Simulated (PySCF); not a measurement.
```xyz
5
charge -1, multiplicity 1
Al    0.0070    0.0156    0.0040
H    -0.6655    1.2671   -0.1959
H     1.4398   -0.1059   -0.5134
H    -0.5232   -1.1205   -1.0340
H    -0.3854   -0.4445    1.5200
```

Geometry: a distorted geometry made from a computed GFN2-xTB structure, not a minimum.

What structure does this define?

The species is AlH₄⁻. Its SMILES string is `[AlH4-]`.

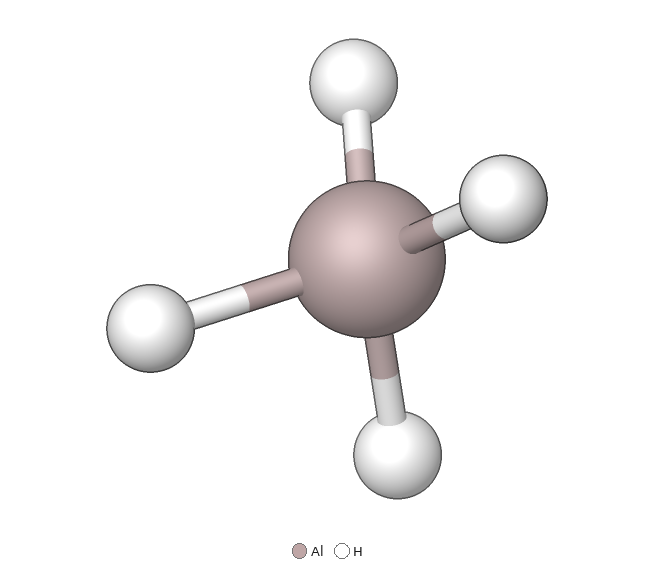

Timing: the PBE0/pcSseg-1 NMR shielding run behind this (5 atoms in its input) took 1.1 s on one thread (processor not recorded).
